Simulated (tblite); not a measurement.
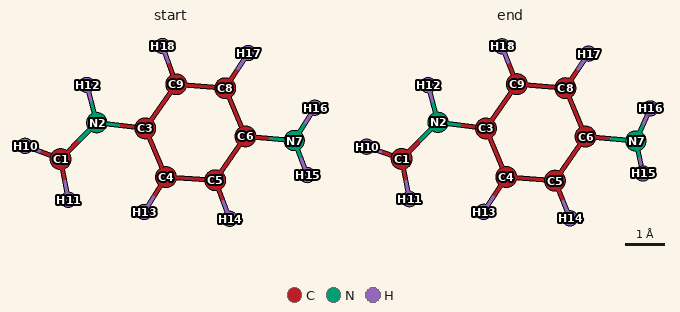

The structure of C7H9N2 (multiplicity 2) before (left) and after (right) a relaxation, at one scale.

Style: ball-and-stick. Shown at a tilt.

Method: tblite, GFN2-xTB geometry optimisation, gas phase. 

> Describe what moved and what it gained.

After 48 geometry steps the energy has fallen by 2.84 kcal/mol. H16 moves most after the best rigid fit: 0.14 Å. By element the largest moves are H 0.14 Å, N 0.12 Å, C 0.06 Å. Near-neighbour distances that change, for instance: C8–C9 1.400 → 1.374 Å, C4–C5 1.401 → 1.376 Å, N2–C3 1.389 → 1.367 Å, N2–H12 1.029 → 1.011 Å. Bond angles that change, for instance: C6–N7–H15 120.7° → 115.1°, H15–N7–H16 118.3° → 113.4°, C6–N7–H16 119.9° → 115.2°.

Run time: the GFN2-xTB geometry optimisation behind this (18 atoms in its input) took 0.25 s of wall time on one thread of Arm Neoverse V2, with a peak memory of 0.18 GiB. The host was shared with other jobs, which can slow a run.
